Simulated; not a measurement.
Molecular dynamics of ZrPH₄Cl₂OF (part 1 of 5)

ZrPH₄Cl₂OF, computed with RKS PBE-D4/def2-SVP.

It belongs to a series of runs on one base structure; here: dynamics from the highest image of the converged band. Figures and captions count atoms from 1; the log counts them from 0 in places.

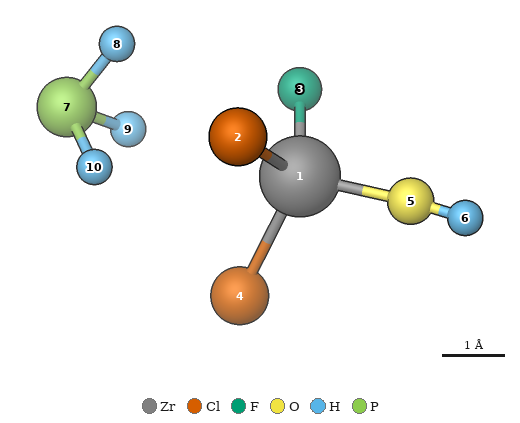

Fig. 1: The input geometry (ball-and-stick view, seen at a tilt; atoms are numbered from 1 in the order of the input). Sticks mark near contacts.

Key numbers

| quantity | value |
| --- | --- |
| outcome | finished |
| mean temperature over the second half | 45 K |
| trajectory | 200 steps, 100 fs |
| ensemble | nve |
| temperature in the input | 100.0 K |
| time step | 0.5 fs |
| potential energy (last step) | −40418.5940 eV |
| mean-field energy (last step) | −40418.2860 eV |
| largest force (length of the vector) (last step) | 0.601 eV/Å |
| hardware | 4 threads of Intel Xeon (Granite Rapids), 32 GiB of memory available, shared host |
| wall time | 3.5 min (CPU time 13 min) |
| peak memory | 0.23 GiB |

Remarks

So short a trajectory is not equilibrated.

Input
```yaml
crystal:
  periodic: [false, false, false]
  atoms:
    - { symbol: Zr, position_ang: [-0.169789, -0.173876, 0.217674] }
    - { symbol: Cl, position_ang: [-0.061555, -0.332434, 2.574621] }
    - { symbol: F, position_ang: [1.56873, -0.004728, -0.552473] }
    - { symbol: Cl, position_ang: [-1.59904, 1.57507, -0.482314] }
    - { symbol: O, position_ang: [-0.907226, -1.797449, -0.425321] }
    - { symbol: H, position_ang: [-1.362027, -2.604621, -0.704881] }
    - { symbol: P, position_ang: [1.739791, 3.29503, 1.387888] }
    - { symbol: H, position_ang: [2.426025, 2.068032, 1.697977] }
    - { symbol: H, position_ang: [1.568759, 2.931141, 0.005942] }
    - { symbol: H, position_ang: [0.459732, 2.755635, 1.765188] }
basis:
  gaussian: { orbitals: def2-SVP }
hamiltonian:
  xc: pbe
  dispersion: d4
md:
  timestep: 0.5
  n_steps: 200
  ensemble: nve
  temperature: 100.0
  initial_velocities: maxwell_boltzmann
  seed: 11985
```

Launched with:
```bash
dft run input.yaml --threads 4 --pin off --max-ram 5120MiB --backend cpu --events-out ev --progress --plain --runs-dir out
```

Output
```
Engine: dft, x86_64-unknown-linux-gnu
Functional definition: PBE
  parameter kappa = 0.804
  parameter beta = 0.06672455060314922
  exchange = pbe_x(kappa = kappa, mu = beta*pi^2/3)
  correlation = pbe_c(beta = beta)
1398 factors; their error is unknown
mean field evaluation 1: about -40409.8704 eV, gradient 6.9e1 eV
mean field evaluation 2: about -40273.7940 eV, gradient 2.5e2 eV
mean field evaluation 4: about -40417.3692 eV, gradient 1.9e1 eV
mean field evaluation 8: about -40418.4100 eV, gradient 2.5e-1 eV
mean field evaluation 16: about -40418.3627 eV, gradient 1.6e-4 eV
mean field -40418.36272364 eV, -1485.3474335434 hartree, gradient 5.9e-5 eV, S^2 0.000000; 0 other end points of the search recorded, 0 dependent functions left out
the calculation of the forces begins
reference -40418.36280695 eV, -1485.3474366053 hartree; 41, 41 occupied and 92, 92 virtual orbitals, 1398 factors
md step     0: t =     0.00 fs  T =   100.0 K  F+E_penalty+E_count = -40418.65235398 eV  E_kin = 0.103408 eV  conserved = -40418.54894598 eV  (29 SCF iters)
these checks for a lower state are left out or cut short: starts, cluster_reference, orbital_swaps, neighbouring_geometries, increment
1398 factors; their error is unknown
mean field -40418.36100242 eV, -1485.3473702898 hartree, gradient 9.0e-6 eV, S^2 0.000000; 0 other end points of the search recorded, 0 dependent functions left out
the calculation of the forces begins
reference -40418.36108571 eV, -1485.3473733508 hartree; 41, 41 occupied and 92, 92 virtual orbitals, 1398 factors
md step     1: t =     0.50 fs  T =    98.5 K  F+E_penalty+E_count = -40418.65075019 eV  E_kin = 0.101831 eV  conserved = -40418.54891873 eV  (33 SCF iters, 3 dispersion substeps)
[... from here on the SCF iterations and repeated set-up lines of each step are left out, up to the last step ...]
md step     2: t =     1.00 fs  T =    94.2 K  F+E_penalty+E_count = -40418.64622058 eV  E_kin = 0.097374 eV  conserved = -40418.54884679 eV  (33 SCF iters, 3 dispersion substeps)
md step     3: t =     1.50 fs  T =    88.1 K  F+E_penalty+E_count = -40418.63988578 eV  E_kin = 0.091131 eV  conserved = -40418.54875476 eV  (33 SCF iters, 3 dispersion substeps)
md step     4: t =     2.00 fs  T =    81.7 K  F+E_penalty+E_count = -40418.63318926 eV  E_kin = 0.084520 eV  conserved = -40418.54866959 eV  (33 SCF iters, 3 dispersion substeps)
md step     5: t =     2.50 fs  T =    76.3 K  F+E_penalty+E_count = -40418.62747380 eV  E_kin = 0.078862 eV  conserved = -40418.54861173 eV  (32 SCF iters, 3 dispersion substeps)
md step     6: t =     3.00 fs  T =    72.6 K  F+E_penalty+E_count = -40418.62365386 eV  E_kin = 0.075063 eV  conserved = -40418.54859055 eV  (32 SCF iters, 3 dispersion substeps)
md step     7: t =     3.50 fs  T =    71.0 K  F+E_penalty+E_count = -40418.62206580 eV  E_kin = 0.073463 eV  conserved = -40418.54860288 eV  (32 SCF iters, 3 dispersion substeps)
md step     8: t =     4.00 fs  T =    71.4 K  F+E_penalty+E_count = -40418.62251617 eV  E_kin = 0.073880 eV  conserved = -40418.54863578 eV  (33 SCF iters, 3 dispersion substeps)
md step     9: t =     4.50 fs  T =    73.3 K  F+E_penalty+E_count = -40418.62448383 eV  E_kin = 0.075811 eV  conserved = -40418.54867274 eV  (33 SCF iters, 3 dispersion substeps)
md step    10: t =     5.00 fs  T =    76.1 K  F+E_penalty+E_count = -40418.62737691 eV  E_kin = 0.078675 eV  conserved = -40418.54870173 eV  (33 SCF iters, 3 dispersion substeps)
md step    11: t =     5.50 fs  T =    79.3 K  F+E_penalty+E_count = -40418.63071953 eV  E_kin = 0.081998 eV  conserved = -40418.54872147 eV  (33 SCF iters, 3 dispersion substeps)
md step    12: t =     6.00 fs  T =    82.6 K  F+E_penalty+E_count = -40418.63417388 eV  E_kin = 0.085433 eV  conserved = -40418.54874134 eV  (33 SCF iters, 3 dispersion substeps)
md step    13: t =     6.50 fs  T =    85.7 K  F+E_penalty+E_count = -40418.63740228 eV  E_kin = 0.088629 eV  conserved = -40418.54877346 eV  (32 SCF iters, 3 dispersion substeps)
md step    14: t =     7.00 fs  T =    88.1 K  F+E_penalty+E_count = -40418.63989358 eV  E_kin = 0.091073 eV  conserved = -40418.54882021 eV  (32 SCF iters, 3 dispersion substeps)
md step    15: t =     7.50 fs  T =    89.0 K  F+E_penalty+E_count = -40418.64093196 eV  E_kin = 0.092064 eV  conserved = -40418.54886841 eV  (33 SCF iters, 3 dispersion substeps)
md step    16: t =     8.00 fs  T =    87.9 K  F+E_penalty+E_count = -40418.63979961 eV  E_kin = 0.090905 eV  conserved = -40418.54889427 eV  (33 SCF iters, 3 dispersion substeps)
md step    17: t =     8.50 fs  T =    84.4 K  F+E_penalty+E_count = -40418.63613655 eV  E_kin = 0.087260 eV  conserved = -40418.54887699 eV  (31 SCF iters, 3 dispersion substeps)
md step    18: t =     9.00 fs  T =    78.8 K  F+E_penalty+E_count = -40418.63025280 eV  E_kin = 0.081441 eV  conserved = -40418.54881168 eV  (33 SCF iters, 3 dispersion substeps)
md step    19: t =     9.50 fs  T =    72.0 K  F+E_penalty+E_count = -40418.62319911 eV  E_kin = 0.074486 eV  conserved = -40418.54871348 eV  (33 SCF iters, 3 dispersion substeps)
md step    20: t =    10.00 fs  T =    65.7 K  F+E_penalty+E_count = -40418.61653076 eV  E_kin = 0.067919 eV  conserved = -40418.54861188 eV  (33 SCF iters, 3 dispersion substeps)
md step    21: t =    10.50 fs  T =    61.2 K  F+E_penalty+E_count = -40418.61184899 eV  E_kin = 0.063310 eV  conserved = -40418.54853933 eV  (33 SCF iters, 3 dispersion substeps)
md step    22: t =    11.00 fs  T =    59.7 K  F+E_penalty+E_count = -40418.61029478 eV  E_kin = 0.061775 eV  conserved = -40418.54851957 eV  (33 SCF iters, 3 dispersion substeps)
md step    23: t =    11.50 fs  T =    61.5 K  F+E_penalty+E_count = -40418.61217835 eV  E_kin = 0.063619 eV  conserved = -40418.54855944 eV  (33 SCF iters, 3 dispersion substeps)
md step    24: t =    12.00 fs  T =    66.0 K  F+E_penalty+E_count = -40418.61687220 eV  E_kin = 0.068226 eV  conserved = -40418.54864663 eV  (33 SCF iters, 3 dispersion substeps)
md step    25: t =    12.50 fs  T =    71.8 K  F+E_penalty+E_count = -40418.62300447 eV  E_kin = 0.074251 eV  conserved = -40418.54875359 eV  (33 SCF iters, 3 dispersion substeps)
md step    26: t =    13.00 fs  T =    77.4 K  F+E_penalty+E_count = -40418.62888974 eV  E_kin = 0.080043 eV  conserved = -40418.54884695 eV  (33 SCF iters, 3 dispersion substeps)
md step    27: t =    13.50 fs  T =    81.4 K  F+E_penalty+E_count = -40418.63304940 eV  E_kin = 0.084150 eV  conserved = -40418.54889963 eV  (33 SCF iters, 3 dispersion substeps)
md step    28: t =    14.00 fs  T =    82.9 K  F+E_penalty+E_count = -40418.63463215 eV  E_kin = 0.085731 eV  conserved = -40418.54890139 eV  (33 SCF iters, 3 dispersion substeps)
md step    29: t =    14.50 fs  T =    81.9 K  F+E_penalty+E_count = -40418.63357395 eV  E_kin = 0.084712 eV  conserved = -40418.54886233 eV  (32 SCF iters, 3 dispersion substeps)
md step    30: t =    15.00 fs  T =    79.0 K  F+E_penalty+E_count = -40418.63044704 eV  E_kin = 0.081641 eV  conserved = -40418.54880608 eV  (32 SCF iters, 3 dispersion substeps)
md step    31: t =    15.50 fs  T =    74.8 K  F+E_penalty+E_count = -40418.62610181 eV  E_kin = 0.077346 eV  conserved = -40418.54875603 eV  (32 SCF iters, 3 dispersion substeps)
md step    32: t =    16.00 fs  T =    70.2 K  F+E_penalty+E_count = -40418.62131124 eV  E_kin = 0.072588 eV  conserved = -40418.54872281 eV  (33 SCF iters, 3 dispersion substeps)
md step    33: t =    16.50 fs  T =    65.7 K  F+E_penalty+E_count = -40418.61660410 eV  E_kin = 0.067902 eV  conserved = -40418.54870204 eV  (33 SCF iters, 3 dispersion substeps)
md step    34: t =    17.00 fs  T =    61.5 K  F+E_penalty+E_count = -40418.61232475 eV  E_kin = 0.063643 eV  conserved = -40418.54868194 eV  (33 SCF iters, 3 dispersion substeps)
md step    35: t =    17.50 fs  T =    58.2 K  F+E_penalty+E_count = -40418.60880307 eV  E_kin = 0.060148 eV  conserved = -40418.54865521 eV  (33 SCF iters, 3 dispersion substeps)
md step    36: t =    18.00 fs  T =    55.9 K  F+E_penalty+E_count = -40418.60646404 eV  E_kin = 0.057839 eV  conserved = -40418.54862486 eV  (32 SCF iters, 3 dispersion substeps)
md step    37: t =    18.50 fs  T =    55.3 K  F+E_penalty+E_count = -40418.60578145 eV  E_kin = 0.057179 eV  conserved = -40418.54860281 eV  (33 SCF iters, 3 dispersion substeps)
md step    38: t =    19.00 fs  T =    56.6 K  F+E_penalty+E_count = -40418.60709481 eV  E_kin = 0.058491 eV  conserved = -40418.54860332 eV  (26 SCF iters, 3 dispersion substeps)
md step    39: t =    19.50 fs  T =    59.7 K  F+E_penalty+E_count = -40418.61038835 eV  E_kin = 0.061753 eV  conserved = -40418.54863580 eV  (33 SCF iters, 3 dispersion substeps)
md step    40: t =    20.00 fs  T =    64.3 K  F+E_penalty+E_count = -40418.61514502 eV  E_kin = 0.066445 eV  conserved = -40418.54869983 eV  (33 SCF iters, 3 dispersion substeps)
md step    41: t =    20.50 fs  T =    69.2 K  F+E_penalty+E_count = -40418.62035532 eV  E_kin = 0.071572 eV  conserved = -40418.54878364 eV  (33 SCF iters, 3 dispersion substeps)
md step    42: t =    21.00 fs  T =    73.3 K  F+E_penalty+E_count = -40418.62470692 eV  E_kin = 0.075841 eV  conserved = -40418.54886595 eV  (33 SCF iters, 3 dispersion substeps)
md step    43: t =    21.50 fs  T =    75.4 K  F+E_penalty+E_count = -40418.62692347 eV  E_kin = 0.078002 eV  conserved = -40418.54892134 eV  (33 SCF iters, 3 dispersion substeps)
md step    44: t =    22.00 fs  T =    74.7 K  F+E_penalty+E_count = -40418.62616275 eV  E_kin = 0.077234 eV  conserved = -40418.54892895 eV  (33 SCF iters, 3 dispersion substeps)
md step    45: t =    22.50 fs  T =    71.0 K  F+E_penalty+E_count = -40418.62233737 eV  E_kin = 0.073456 eV  conserved = -40418.54888177 eV  (33 SCF iters, 3 dispersion substeps)
md step    46: t =    23.00 fs  T =    65.2 K  F+E_penalty+E_count = -40418.61621496 eV  E_kin = 0.067423 eV  conserved = -40418.54879226 eV  (33 SCF iters, 3 dispersion substeps)
md step    47: t =    23.50 fs  T =    58.5 K  F+E_penalty+E_count = -40418.60921700 eV  E_kin = 0.060528 eV  conserved = -40418.54868926 eV  (33 SCF iters, 3 dispersion substeps)
md step    48: t =    24.00 fs  T =    52.6 K  F+E_penalty+E_count = -40418.60296726 eV  E_kin = 0.054361 eV  conserved = -40418.54860624 eV  (33 SCF iters, 3 dispersion substeps)
md step    49: t =    24.50 fs  T =    48.6 K  F+E_penalty+E_count = -40418.59877412 eV  E_kin = 0.050208 eV  conserved = -40418.54856627 eV  (26 SCF iters, 3 dispersion substeps)
md step    50: t =    25.00 fs  T =    47.1 K  F+E_penalty+E_count = -40418.59727362 eV  E_kin = 0.048700 eV  conserved = -40418.54857337 eV  (26 SCF iters, 3 dispersion substeps)
md step    51: t =    25.50 fs  T =    48.1 K  F+E_penalty+E_count = -40418.59836380 eV  E_kin = 0.049749 eV  conserved = -40418.54861496 eV  (26 SCF iters, 3 dispersion substeps)
md step    52: t =    26.00 fs  T =    51.0 K  F+E_penalty+E_count = -40418.60139612 eV  E_kin = 0.052725 eV  conserved = -40418.54867161 eV  (33 SCF iters, 3 dispersion substeps)
md step    53: t =    26.50 fs  T =    54.9 K  F+E_penalty+E_count = -40418.60547599 eV  E_kin = 0.056749 eV  conserved = -40418.54872687 eV  (33 SCF iters, 3 dispersion substeps)
md step    54: t =    27.00 fs  T =    58.9 K  F+E_penalty+E_count = -40418.60972209 eV  E_kin = 0.060950 eV  conserved = -40418.54877172 eV  (33 SCF iters, 3 dispersion substeps)
md step    55: t =    27.50 fs  T =    62.5 K  F+E_penalty+E_count = -40418.61341080 eV  E_kin = 0.064607 eV  conserved = -40418.54880410 eV  (33 SCF iters, 3 dispersion substeps)
md step    56: t =    28.00 fs  T =    65.0 K  F+E_penalty+E_count = -40418.61601080 eV  E_kin = 0.067185 eV  conserved = -40418.54882581 eV  (33 SCF iters, 3 dispersion substeps)
md step    57: t =    28.50 fs  T =    66.1 K  F+E_penalty+E_count = -40418.61715673 eV  E_kin = 0.068318 eV  conserved = -40418.54883899 eV  (31 SCF iters, 3 dispersion substeps)
md step    58: t =    29.00 fs  T =    65.5 K  F+E_penalty+E_count = -40418.61661770 eV  E_kin = 0.067774 eV  conserved = -40418.54884374 eV  (33 SCF iters, 3 dispersion substeps)
md step    59: t =    29.50 fs  T =    63.3 K  F+E_penalty+E_count = -40418.61430217 eV  E_kin = 0.065466 eV  conserved = -40418.54883635 eV  (33 SCF iters, 3 dispersion substeps)
md step    60: t =    30.00 fs  T =    59.5 K  F+E_penalty+E_count = -40418.61031794 eV  E_kin = 0.061507 eV  conserved = -40418.54881110 eV  (33 SCF iters, 3 dispersion substeps)
md step    61: t =    30.50 fs  T =    54.4 K  F+E_penalty+E_count = -40418.60506546 eV  E_kin = 0.056302 eV  conserved = -40418.54876348 eV  (33 SCF iters, 3 dispersion substeps)
md step    62: t =    31.00 fs  T =    48.9 K  F+E_penalty+E_count = -40418.59930485 eV  E_kin = 0.050609 eV  conserved = -40418.54869577 eV  (33 SCF iters, 3 dispersion substeps)
md step    63: t =    31.50 fs  T =    44.0 K  F+E_penalty+E_count = -40418.59411099 eV  E_kin = 0.045490 eV  conserved = -40418.54862128 eV  (26 SCF iters, 3 dispersion substeps)
md step    64: t =    32.00 fs  T =    40.7 K  F+E_penalty+E_count = -40418.59065688 eV  E_kin = 0.042094 eV  conserved = -40418.54856288 eV  (26 SCF iters, 3 dispersion substeps)
md step    65: t =    32.50 fs  T =    39.9 K  F+E_penalty+E_count = -40418.58985498 eV  E_kin = 0.041311 eV  conserved = -40418.54854381 eV  (25 SCF iters, 3 dispersion substeps)
md step    66: t =    33.00 fs  T =    42.0 K  F+E_penalty+E_count = -40418.59199881 eV  E_kin = 0.043424 eV  conserved = -40418.54857519 eV  (25 SCF iters, 3 dispersion substeps)
md step    67: t =    33.50 fs  T =    46.4 K  F+E_penalty+E_count = -40418.59659419 eV  E_kin = 0.047946 eV  conserved = -40418.54864858 eV  (26 SCF iters, 3 dispersion substeps)
md step    68: t =    34.00 fs  T =    52.0 K  F+E_penalty+E_count = -40418.60249057 eV  E_kin = 0.053751 eV  conserved = -40418.54873960 eV  (33 SCF iters, 3 dispersion substeps)
md step    69: t =    34.50 fs  T =    57.5 K  F+E_penalty+E_count = -40418.60825819 eV  E_kin = 0.059438 eV  conserved = -40418.54881990 eV  (33 SCF iters, 3 dispersion substeps)
md step    70: t =    35.00 fs  T =    61.7 K  F+E_penalty+E_count = -40418.61262980 eV  E_kin = 0.063760 eV  conserved = -40418.54886963 eV  (33 SCF iters, 3 dispersion substeps)
md step    71: t =    35.50 fs  T =    63.8 K  F+E_penalty+E_count = -40418.61481861 eV  E_kin = 0.065936 eV  conserved = -40418.54888228 eV  (33 SCF iters, 3 dispersion substeps)
md step    72: t =    36.00 fs  T =    63.6 K  F+E_penalty+E_count = -40418.61462649 eV  E_kin = 0.065763 eV  conserved = -40418.54886318 eV  (32 SCF iters, 3 dispersion substeps)
md step    73: t =    36.50 fs  T =    61.4 K  F+E_penalty+E_count = -40418.61236505 eV  E_kin = 0.063541 eV  conserved = -40418.54882362 eV  (33 SCF iters, 3 dispersion substeps)
md step    74: t =    37.00 fs  T =    57.9 K  F+E_penalty+E_count = -40418.60867572 eV  E_kin = 0.059900 eV  conserved = -40418.54877574 eV  (33 SCF iters, 3 dispersion substeps)
md step    75: t =    37.50 fs  T =    53.8 K  F+E_penalty+E_count = -40418.60433345 eV  E_kin = 0.055604 eV  conserved = -40418.54872911 eV  (32 SCF iters, 3 dispersion substeps)
md step    76: t =    38.00 fs  T =    49.7 K  F+E_penalty+E_count = -40418.60009098 eV  E_kin = 0.051402 eV  conserved = -40418.54868937 eV  (33 SCF iters, 3 dispersion substeps)
md step    77: t =    38.50 fs  T =    46.4 K  F+E_penalty+E_count = -40418.59658832 eV  E_kin = 0.047930 eV  conserved = -40418.54865827 eV  (32 SCF iters, 3 dispersion substeps)
md step    78: t =    39.00 fs  T =    44.2 K  F+E_penalty+E_count = -40418.59432589 eV  E_kin = 0.045691 eV  conserved = -40418.54863517 eV  (33 SCF iters, 3 dispersion substeps)
md step    79: t =    39.50 fs  T =    43.6 K  F+E_penalty+E_count = -40418.59367540 eV  E_kin = 0.045056 eV  conserved = -40418.54861988 eV  (33 SCF iters, 3 dispersion substeps)
md step    80: t =    40.00 fs  T =    44.7 K  F+E_penalty+E_count = -40418.59488032 eV  E_kin = 0.046264 eV  conserved = -40418.54861602 eV  (33 SCF iters, 3 dispersion substeps)
md step    81: t =    40.50 fs  T =    47.7 K  F+E_penalty+E_count = -40418.59799665 eV  E_kin = 0.049365 eV  conserved = -40418.54863148 eV  (33 SCF iters, 3 dispersion substeps)
md step    82: t =    41.00 fs  T =    52.3 K  F+E_penalty+E_count = -40418.60276830 eV  E_kin = 0.054094 eV  conserved = -40418.54867420 eV  (33 SCF iters, 3 dispersion substeps)
md step    83: t =    41.50 fs  T =    57.8 K  F+E_penalty+E_count = -40418.60850840 eV  E_kin = 0.059765 eV  conserved = -40418.54874377 eV  (33 SCF iters, 3 dispersion substeps)
md step    84: t =    42.00 fs  T =    63.1 K  F+E_penalty+E_count = -40418.61411209 eV  E_kin = 0.065286 eV  conserved = -40418.54882567 eV  (33 SCF iters, 3 dispersion substeps)
md step    85: t =    42.50 fs  T =    67.1 K  F+E_penalty+E_count = -40418.61828512 eV  E_kin = 0.069391 eV  conserved = -40418.54889433 eV  (33 SCF iters, 3 dispersion substeps)
md step    86: t =    43.00 fs  T =    68.7 K  F+E_penalty+E_count = -40418.61994069 eV  E_kin = 0.071016 eV  conserved = -40418.54892430 eV  (33 SCF iters, 3 dispersion substeps)
md step    87: t =    43.50 fs  T =    67.4 K  F+E_penalty+E_count = -40418.61859323 eV  E_kin = 0.069690 eV  conserved = -40418.54890293 eV  (33 SCF iters, 3 dispersion substeps)
md step    88: t =    44.00 fs  T =    63.6 K  F+E_penalty+E_count = -40418.61455873 eV  E_kin = 0.065723 eV  conserved = -40418.54883600 eV  (33 SCF iters, 3 dispersion substeps)
md step    89: t =    44.50 fs  T =    58.1 K  F+E_penalty+E_count = -40418.60887201 eV  E_kin = 0.060128 eV  conserved = -40418.54874415 eV  (33 SCF iters, 3 dispersion substeps)
md step    90: t =    45.00 fs  T =    52.5 K  F+E_penalty+E_count = -40418.60296688 eV  E_kin = 0.054312 eV  conserved = -40418.54865455 eV  (33 SCF iters, 3 dispersion substeps)
md step    91: t =    45.50 fs  T =    48.0 K  F+E_penalty+E_count = -40418.59825205 eV  E_kin = 0.049661 eV  conserved = -40418.54859088 eV  (33 SCF iters, 3 dispersion substeps)
md step    92: t =    46.00 fs  T =    45.6 K  F+E_penalty+E_count = -40418.59573283 eV  E_kin = 0.047166 eV  conserved = -40418.54856720 eV  (32 SCF iters, 3 dispersion substeps)
md step    93: t =    46.50 fs  T =    45.6 K  F+E_penalty+E_count = -40418.59578670 eV  E_kin = 0.047202 eV  conserved = -40418.54858457 eV  (33 SCF iters, 3 dispersion substeps)
md step    94: t =    47.00 fs  T =    47.9 K  F+E_penalty+E_count = -40418.59814384 eV  E_kin = 0.049512 eV  conserved = -40418.54863200 eV  (33 SCF iters, 3 dispersion substeps)
md step    95: t =    47.50 fs  T =    51.6 K  F+E_penalty+E_count = -40418.60205940 eV  E_kin = 0.053369 eV  conserved = -40418.54869088 eV  (33 SCF iters, 3 dispersion substeps)
md step    96: t =    48.00 fs  T =    56.0 K  F+E_penalty+E_count = -40418.60660542 eV  E_kin = 0.057863 eV  conserved = -40418.54874233 eV  (33 SCF iters, 3 dispersion substeps)
md step    97: t =    48.50 fs  T =    60.1 K  F+E_penalty+E_count = -40418.61096544 eV  E_kin = 0.062190 eV  conserved = -40418.54877525 eV  (31 SCF iters, 3 dispersion substeps)
md step    98: t =    49.00 fs  T =    63.6 K  F+E_penalty+E_count = -40418.61460735 eV  E_kin = 0.065816 eV  conserved = -40418.54879112 eV  (33 SCF iters, 3 dispersion substeps)
md step    99: t =    49.50 fs  T =    66.2 K  F+E_penalty+E_count = -40418.61726484 eV  E_kin = 0.068464 eV  conserved = -40418.54880121 eV  (32 SCF iters, 3 dispersion substeps)
md step   100: t =    50.00 fs  T =    67.6 K  F+E_penalty+E_count = -40418.61877179 eV  E_kin = 0.069955 eV  conserved = -40418.54881654 eV  (32 SCF iters, 3 dispersion substeps)
md step   101: t =    50.50 fs  T =    67.8 K  F+E_penalty+E_count = -40418.61890000 eV  E_kin = 0.070063 eV  conserved = -40418.54883728 eV  (32 SCF iters, 3 dispersion substeps)
```
